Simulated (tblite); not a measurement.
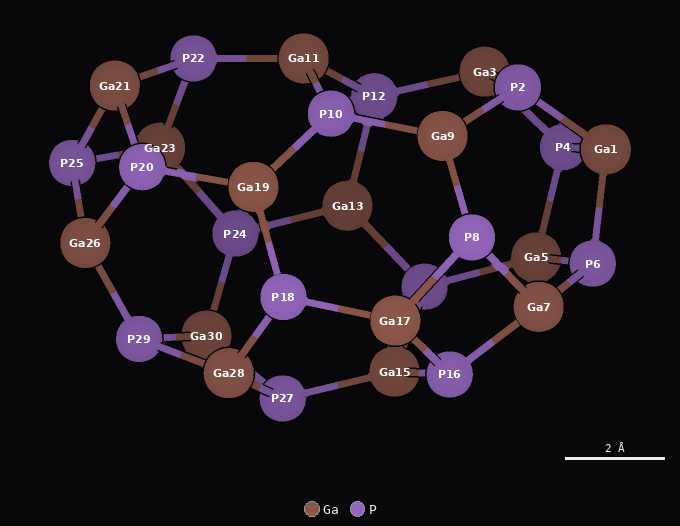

**Figure 1.** The structure as given in the input (ball-and-stick view, seen at a tilt; atoms are numbered from 1 in the order of the input). Sticks mark near contacts.

## Geometry relaxation, with input and output: Ga$_{15}$P$_{15}$

System: Ga$_{15}$P$_{15}$.
Method: GFN2-xTB geometry optimisation, gas phase (tblite 0.8.0).

### The input
```
{"job": {"kind": "relax", "xc": "GFN2-xTB", "basis": "xTB"}, "charge": 0, "multiplicity": 1}
Ga     0.611200    -1.341700     5.379100
P      1.726700    -2.191700     3.542100
Ga    -0.198700    -3.347400     2.961400
P     -1.363100    -2.216800     4.607100
Ga    -2.130000    -0.104500     4.100100
P     -0.284700     0.796200     5.157100
Ga     1.024900     2.331200     3.996400
P      2.663400     1.532300     2.563300
Ga     2.616200    -0.710200     1.970600
P      2.356400    -1.265000    -0.280000
Ga     0.937500    -3.076900    -0.761900
P     -0.942100    -3.077500     0.760500
Ga    -2.362600    -1.263400     0.286900
P     -2.486600     0.432600     1.856500
Ga    -1.855900     2.585800     1.216000
P      0.075700     3.451200     2.239700
Ga     2.059500     3.137400     1.040400
P      1.852600     2.577100    -1.217300
Ga     2.488200     0.434600    -1.856800
P      2.131800    -0.103200    -4.094000
Ga     1.360000    -2.218300    -4.611400
P      0.203000    -3.344200    -2.959900
Ga    -1.726500    -2.190400    -3.541900
P     -2.617700    -0.712800    -1.972300
P     -0.605800    -1.338400    -5.379500
Ga     0.275300     0.794700    -5.157400
P     -2.058400     3.137600    -1.040900
Ga    -0.078100     3.450800    -2.232900
P     -1.024200     2.329100    -4.002200
Ga    -2.658900     1.529500    -2.558700
```

The first line tells a small driver script what to run in tblite; the rest is the geometry in Å.

Machine: 4 CPU threads, shared host.

Launch command:
```bash
OMP_NUM_THREADS=4 python <driver script> task.json out
```

### What the program printed
```
step      E/eV     max force
  0   -1519.57626    2.574
  1   -1520.22538    2.214
  2   -1522.65795    1.466
  3   -1524.21026    1.659
  4   -1524.95898    1.654
  5   -1525.40744    1.424
  6   -1526.99567    0.966
  7   -1527.14485    0.978
  8   -1527.79265    0.841
  9   -1527.95947    0.524
 10   -1528.02731    0.524
 11   -1528.08736    0.446
 12   -1528.20506    0.399
 13   -1528.25924    0.351
 14   -1528.30346    0.510
 15   -1528.34539    0.474
 16   -1528.38566    0.256
 17   -1528.40294    0.172
 18   -1528.41029    0.146
 19   -1528.41801    0.150
 20   -1528.42776    0.165
 21   -1528.43553    0.158
 22   -1528.44034    0.146
 23   -1528.44465    0.121
 24   -1528.44981    0.123
 25   -1528.45485    0.098
 26   -1528.45874    0.133
 27   -1528.46195    0.134
 28   -1528.46555    0.107
 29   -1528.46951    0.121
 30   -1528.47270    0.102
 31   -1528.47498    0.108
 32   -1528.47712    0.094
 33   -1528.47946    0.077
 34   -1528.48150    0.076
 35   -1528.48290    0.074
 36   -1528.48395    0.082
 37   -1528.48502    0.063
 38   -1528.48604    0.059
 39   -1528.48682    0.052
 40   -1528.48743    0.054
 41   -1528.48809    0.053
 42   -1528.48882    0.046
 43   -1528.48938    0.052
 44   -1528.48974    0.035
 45   -1528.49003    0.033
 46   -1528.49036    0.030
 47   -1528.49065    0.041
 48   -1528.49086    0.040
 49   -1528.49102    0.028
 50   -1528.49121    0.023
 51   -1528.49141    0.025
 52   -1528.49158    0.024
 53   -1528.49172    0.024
 54   -1528.49186    0.023
 55   -1528.49202    0.021
 56   -1528.49215    0.019
```

### Trajectory as extended XYZ (Å, eV, eV/Å), 3 of the 24 frames kept, from step=0 to step=56
```
30
Properties=species:S:1:pos:R:3:forces:R:3 step=0 energy=-1519.57626
Ga    0.6112   -1.3417    5.3791    0.4950   0.4290   0.4640
P     1.7267   -2.1917    3.5421    1.7330  -0.6770   0.0200
Ga   -0.1987   -3.3474    2.9614   -0.2260  -0.1810  -0.5720
P    -1.3631   -2.2168    4.6071   -1.7380  -1.6290   0.9740
Ga   -2.1300   -0.1045    4.1001   -0.3520   0.2530  -0.4210
P    -0.2847    0.7962    5.1571    0.2640   1.3010   1.3570
Ga    1.0249    2.3312    3.9964   -0.1690  -0.3960   0.7240
P     2.6634    1.5323    2.5633    1.7260  -0.4400   0.6340
Ga    2.6162   -0.7102    1.9706   -0.0910  -0.0750  -0.1170
P     2.3564   -1.2650   -0.2800    0.7190  -0.3230   0.0230
Ga    0.9375   -3.0769   -0.7619   -0.3270   0.1270   0.2430
P    -0.9421   -3.0775    0.7605   -0.2320  -1.0400  -0.3820
Ga   -2.3626   -1.2634    0.2869    0.2410  -0.1630  -0.0550
P    -2.4866    0.4326    1.8565   -0.8130   0.2590   0.2370
Ga   -1.8559    2.5858    1.2160    0.0430  -0.0510  -0.1430
P     0.0757    3.4512    2.2397   -0.8110   1.7700  -0.0750
Ga    2.0595    3.1374    1.0404   -0.2280   0.1730  -0.7460
P     1.8526    2.5771   -1.2173    0.7060   0.7490  -0.2500
Ga    2.4882    0.4346   -1.8568   -0.0930  -0.0470   0.0590
P     2.1318   -0.1032   -4.0940    1.6880   0.5890  -0.2360
Ga    1.3600   -2.2183   -4.6114    0.7090  -0.5560   0.1310
P     0.2030   -3.3442   -2.9599    0.2740  -1.7640   0.5030
Ga   -1.7265   -2.1904   -3.5419   -0.4170   0.0160   0.2770
P    -2.6177   -0.7128   -1.9723   -0.7470  -0.3340   0.0640
P    -0.6058   -1.3384   -5.3795   -1.3270  -0.0060  -2.1050
Ga    0.2753    0.7947   -5.1574   -0.2450   0.5890  -0.1010
P    -2.0584    3.1376   -1.0409   -0.8270   1.1950   0.9070
Ga   -0.0781    3.4508   -2.2329    0.3370   0.0320   0.2880
P    -1.0242    2.3291   -4.0022   -0.1250   0.5230  -1.5860
Ga   -2.6589    1.5295   -2.5587   -0.1670  -0.3240  -0.1160
30
Properties=species:S:1:pos:R:3:forces:R:3 step=24 energy=-1528.44981
Ga    0.5917   -1.2307    5.1379   -0.0490  -0.0170  -0.0480
P     2.0778   -2.4146    3.5346    0.0690   0.0590   0.0050
Ga   -0.2177   -2.8343    2.8045   -0.0080  -0.0270  -0.0910
P    -1.5685   -2.4407    4.7340    0.0020  -0.0020   0.0200
Ga   -1.7849   -0.2010    3.9002   -0.0410   0.0230  -0.0410
P    -0.3553    1.0365    5.5229    0.0640   0.0090  -0.0420
Ga    0.8452    1.9944    3.7083    0.0380   0.0010   0.0470
P     3.0178    1.5538    2.6525   -0.0200  -0.0400   0.0560
Ga    2.2763   -0.5967    1.9821    0.0280  -0.0460  -0.0280
P     2.6101   -1.3467   -0.3052   -0.0190  -0.0070   0.0140
Ga    0.6734   -2.6926   -0.8122    0.0060  -0.0220   0.0180
P    -1.1460   -3.3689    0.6586   -0.0010   0.0130  -0.0030
Ga   -2.0165   -1.1532    0.2905   -0.0660  -0.0150  -0.0250
P    -2.8658    0.4804    1.8524   -0.0360   0.0340   0.0490
Ga   -1.5400    2.3840    1.1226   -0.0830  -0.0400  -0.0360
P    -0.0211    3.7913    2.2951    0.0070  -0.0040  -0.0130
Ga    1.7222    2.7364    0.9554    0.0360   0.0520  -0.1060
P     2.2448    2.8272   -1.4039   -0.0490   0.0610   0.0280
Ga    2.1466    0.4312   -1.8602    0.0460   0.0150  -0.0200
P     2.5299    0.0536   -4.1877    0.0140  -0.0160   0.0130
Ga    1.2992   -2.0829   -4.3479   -0.0540   0.0260   0.0280
P     0.2381   -3.7541   -2.8869    0.0220  -0.0170   0.0150
Ga   -1.4144   -1.9616   -3.4023   -0.0190  -0.0260   0.0860
P    -3.0027   -0.8574   -1.9197   -0.0320  -0.0100  -0.0210
P    -0.7511   -1.3893   -5.6392    0.0450   0.0140   0.0110
Ga    0.1708    0.6122   -4.6808   -0.0090   0.0750   0.0230
P    -2.2316    3.3545   -0.9345    0.0640  -0.0050   0.0650
Ga   -0.0806    3.1286   -2.1007    0.0050   0.0140   0.0090
P    -1.1336    2.5494   -4.2528    0.0490  -0.0810  -0.0080
Ga   -2.3250    1.4086   -2.4079   -0.0070  -0.0230  -0.0030
30
Properties=species:S:1:pos:R:3:forces:R:3 step=56 energy=-1528.49215
Ga    0.5875   -1.2442    5.0704   -0.0010  -0.0120   0.0000
P     2.0961   -2.4113    3.4877    0.0110  -0.0050  -0.0080
Ga   -0.2026   -2.8215    2.7381   -0.0050   0.0010   0.0070
P    -1.5573   -2.4453    4.6730    0.0030   0.0010  -0.0020
Ga   -1.8110   -0.1943    3.8679    0.0050   0.0000   0.0160
P    -0.3197    1.0183    5.4699   -0.0070   0.0100   0.0050
Ga    0.9040    1.9780    3.6840    0.0020   0.0030   0.0000
P     3.0687    1.5617    2.6294   -0.0010   0.0000   0.0010
Ga    2.3247   -0.5884    1.9579   -0.0070   0.0070   0.0060
P     2.5871   -1.3074   -0.3302   -0.0100  -0.0030  -0.0070
Ga    0.6405   -2.6456   -0.7904    0.0070   0.0020   0.0040
P    -1.2041   -3.3241    0.6312    0.0000   0.0020   0.0020
Ga   -2.1838   -1.1393    0.2964   -0.0050   0.0050  -0.0030
P    -3.0133    0.5006    1.8935   -0.0040  -0.0030  -0.0050
Ga   -1.5687    2.3047    1.1461    0.0080  -0.0040   0.0060
P    -0.0215    3.7312    2.2637   -0.0020  -0.0050   0.0040
Ga    1.7685    2.7585    0.9228    0.0050  -0.0060   0.0010
P     2.2679    2.9146   -1.4312    0.0040   0.0050  -0.0040
Ga    2.2278    0.5077   -1.8779   -0.0010  -0.0010   0.0010
P     2.5981    0.0372   -4.1870    0.0020   0.0100  -0.0010
Ga    1.3090   -2.0779   -4.2548   -0.0060   0.0070  -0.0030
P     0.2548   -3.7795   -2.8278   -0.0050   0.0000   0.0000
Ga   -1.4252   -1.9878   -3.3143    0.0040   0.0000  -0.0030
P    -3.1225   -0.8767   -1.9470    0.0020   0.0090  -0.0040
P    -0.7181   -1.3792   -5.5353    0.0030  -0.0110   0.0000
Ga    0.2332    0.6202   -4.6169    0.0140  -0.0130  -0.0040
P    -2.2177    3.2955   -0.9039   -0.0030   0.0010  -0.0130
Ga   -0.0785    3.1232   -2.0754   -0.0020  -0.0060   0.0000
P    -1.1078    2.5216   -4.2264   -0.0140   0.0080   0.0020
Ga   -2.3267    1.3668   -2.4035    0.0040  -0.0020   0.0020
```

### Results in brief

```tsv
quantity	value
outcome	converged
total energy	−1528.4922 eV
HOMO	−10.32 eV
LUMO	−8.92 eV
point group	C1
dipole moment	3.55 D
wall time	17 s (CPU time 24 s)
peak memory	0.17 GiB
```

Hardware used: 4 threads of Arm Neoverse N1. The machine was shared with other jobs.
